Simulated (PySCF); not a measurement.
# NMR shielding calculation, with input and output: C₄H₄F₃O (charge −1)

- system: C₄H₄F₃O, charge −1, SMILES [O-]CCC(F)=C(F)F
- method: GIAO OPBE/pcSseg-1 NMR shielding, non-relativistic, gas phase (PySCF 2.14.0)

The geometry comes from this level: GFN2-xTB. It belongs to a series of runs on one base structure; here: OPBE/pcSseg-1; conv 1e-06. Figures and captions count atoms from 1; the log counts them from 0 in places.

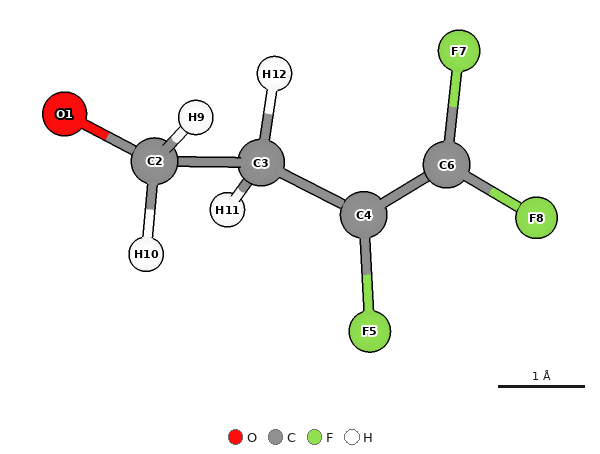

Figure 1. The structure as given in the input (ball-and-stick view, seen at a tilt; atoms are numbered from 1 in the order of the input). Bond lengths as drawn: C–C 1.34 to 1.68 Å, C–F 1.35 to 1.37 Å, C–H 1.09 to 1.13 Å and C–O 1.28 Å.

**The input**
```
{"job": {"kind": "nmr", "xc": "OPBE", "basis": "pcSseg-1", "pop": true, "scf": {"conv": 1e-06}}, "charge": -1, "multiplicity": 1}
O     -2.742676     0.218673    -0.040214
C     -1.585666    -0.040502     0.441545
C     -0.415380    -0.127010    -0.758735
C      0.900644    -0.408262    -0.232805
F      1.201919    -1.723023     0.000944
C      1.794938     0.475090     0.239096
F      1.717034     1.808213     0.052682
F      2.970584     0.176331     0.843164
H     -1.149263     0.734583     1.140258
H     -1.479924    -1.035374     0.966491
H     -0.756169    -0.917361    -1.422009
H     -0.454842     0.837955    -1.256444
```

The first line tells a small driver script what to run in PySCF; the rest is the geometry in Å.

Run on 1 CPU thread, shared host.

Launch command:
```bash
OMP_NUM_THREADS=1 python <driver script> task.json out
```

**The program's output**
```
final grid: 112344 points
cycle   1  E = -528.8979972513  dE =  1.128e+00  |g| = 1.250e+00  |ddm| = 3.162e+00
cycle   2  E = -514.8313768674  dE =  1.407e+01  |g| = 4.943e+00  |ddm| = 8.509e+00
cycle   3  E = -529.0417111349  dE = -1.421e+01  |g| = 1.001e+00  |ddm| = 8.403e+00
cycle   4  E = -529.2026078488  dE = -1.609e-01  |g| = 3.585e-01  |ddm| = 1.442e+00
cycle   5  E = -529.2179043616  dE = -1.530e-02  |g| = 1.508e-01  |ddm| = 3.622e-01
cycle   6  E = -529.2222475653  dE = -4.343e-03  |g| = 4.813e-02  |ddm| = 2.075e-01
cycle   7  E = -529.2227557793  dE = -5.082e-04  |g| = 1.927e-02  |ddm| = 5.912e-02
cycle   8  E = -529.2228343993  dE = -7.862e-05  |g| = 8.680e-03  |ddm| = 3.703e-02
cycle   9  E = -529.2228504715  dE = -1.607e-05  |g| = 2.355e-03  |ddm| = 1.260e-02
cycle  10  E = -529.2228518343  dE = -1.363e-06  |g| = 3.995e-04  |ddm| = 2.487e-03
cycle  11  E = -529.2228518600  dE = -2.577e-08  |g| = 2.070e-04  |ddm| = 8.205e-04
converged SCF energy = -529.2228518600

GIAO shielding tensors (ppm)
atom      isotropic    diamagn.    paramagn.     s11        s22        s33       span
  0 O      102.665     393.738    -291.073   -142.902    148.826    302.072    444.973
  1 C       91.701     237.021    -145.320     34.929     81.745    158.429    123.501
  2 C      140.575     250.930    -110.355    118.080    137.568    166.079     47.999
  3 C       50.477     251.137    -200.660     19.497     51.983     79.951     60.454
  4 F      343.942     473.256    -129.314    294.256    358.646    378.925     84.670
  5 C       25.537     251.335    -225.797    -11.734     33.986     54.360     66.093
  6 F      299.146     475.310    -176.164    234.339    303.477    359.623    125.284
  7 F      296.183     470.866    -174.683    262.049    299.804    326.695     64.646
  8 H       24.952      28.095      -3.142     21.098     24.808     28.951      7.854
  9 H       24.383      27.835      -3.452     20.113     24.947     28.088      7.975
 10 H       29.747      31.152      -1.405     26.921     29.914     32.407      5.486
 11 H       29.682      32.276      -2.594     26.423     30.797     31.825      5.402
```

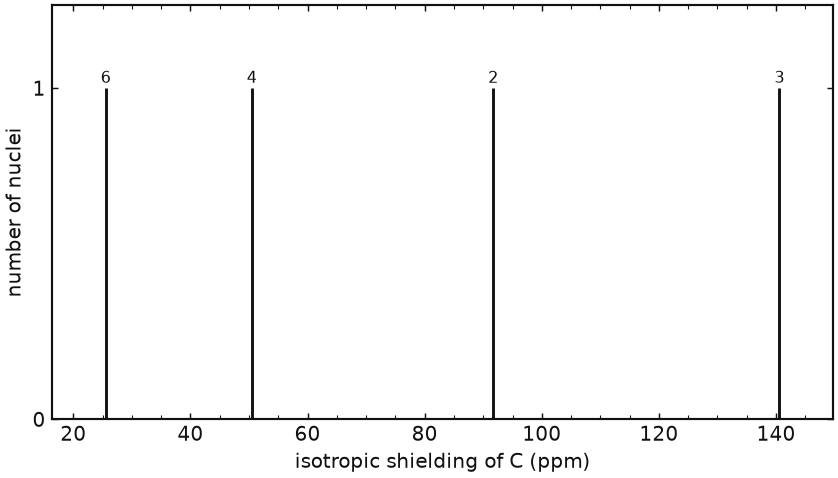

Figure 2. Isotropic shieldings of the carbon nuclei in this fixed geometry, labelled by atom number; shielding grows to the right, so chemical shift grows to the left. The least shielded is C6 (25.5 ppm), the most shielded C3 (140.6 ppm).

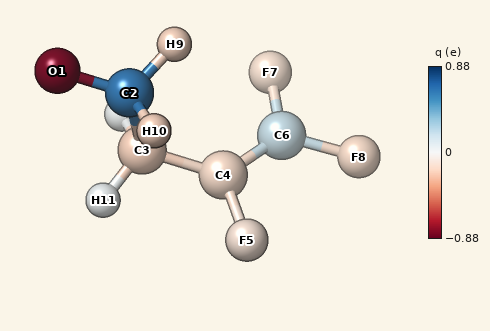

Figure 3. ESP-fitted charges, as the colour of each atom (ball-and-stick view, seen at a tilt; atoms are numbered from 1 in the order of the input). By element: O −0.84, C −0.21 to +0.64, F −0.17 to −0.11 and H −0.19 to +0.07 e.

**Results in brief**

| quantity | value |
| --- | --- |
| outcome | converged |
| total energy | −529.222852 hartree |
| HOMO | 1.51 eV |
| LUMO | 4.17 eV |
| isotropic shielding, O | 102.7 ppm |
| isotropic shielding, C | 25.5 to 140.6 ppm |
| isotropic shielding, F | 296.2 to 343.9 ppm |
| isotropic shielding, H | 24.4 to 29.7 ppm |
| wall time | 18 s |
| peak memory | 0.64 GiB |

**Remarks**

Settings chosen away from the usual ones: OPBE/pcSseg-1; conv 1e-06. The highest filled orbital lies above zero: either the extra electron isn't bound at this level, or the self-interaction error of the functional lifts the level.

Hardware used: one thread of Arm Neoverse V2. The machine was shared with other jobs.
